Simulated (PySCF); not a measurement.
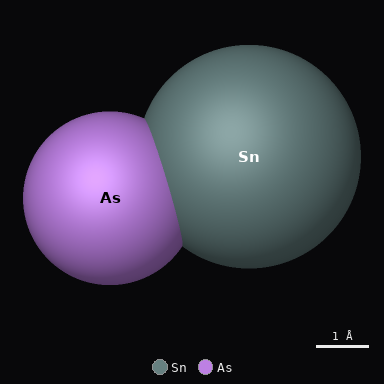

A diatomic species, drawn at its CCSD/3-21G (ROHF) bond length. The species has charge +1 and is a spin triplet. Singly occupied orbitals: π↑↑. Program: PySCF 2.14.0; non-relativistic.

Give the equilibrium distance, the harmonic wavenumber and the dissociation energy to ground-configuration atoms with B97-3/3-21G (UKS); BLYP/3-21G (UKS); CCSD/3-21G (ROHF); HF/3-21G (ROHF); PBE0/3-21G (UKS); PW91/3-21G (UKS); SCS-MP2/3-21G (ROHF); wB97X/3-21G (UKS).

The species is SnAs(+).

```csv
level,r_e (Å),ω_e (cm⁻¹),D_e (eV)
B97-3/3-21G (UKS),2.759,198,1.82
BLYP/3-21G (UKS),2.788,190,2.26
CCSD/3-21G (ROHF),2.833,164,1.08
HF/3-21G (ROHF),2.776,182,0.14
PBE0/3-21G (UKS),2.731,203,1.83
PW91/3-21G (UKS),2.757,197,2.24
SCS-MP2/3-21G (ROHF),2.791,182,0.85
wB97X/3-21G (UKS),2.703,207,1.76
```
